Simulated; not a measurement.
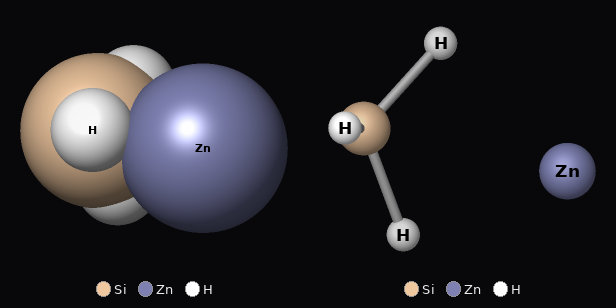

Figure made from data computed with an electronic-structure code.

Two views of one molecule.

Charge 0, doublet.

What does the picture show?

It has 5 atoms: 3 hydrogen, 1 silicon and 1 zinc (H3SiZn). Judged by distances it falls into 2 fragments: SiH3, Zn. This geometry has C3v symmetry. It is an open-shell species. Coordination: 1 Si trigonal pyramidal.

Cost: the PBE0-D4/def2-TZVP run behind this (5 atoms in its input) took 12 s of wall time on 2 threads of AMD EPYC 9R45. The host was shared, and the program was a development build.
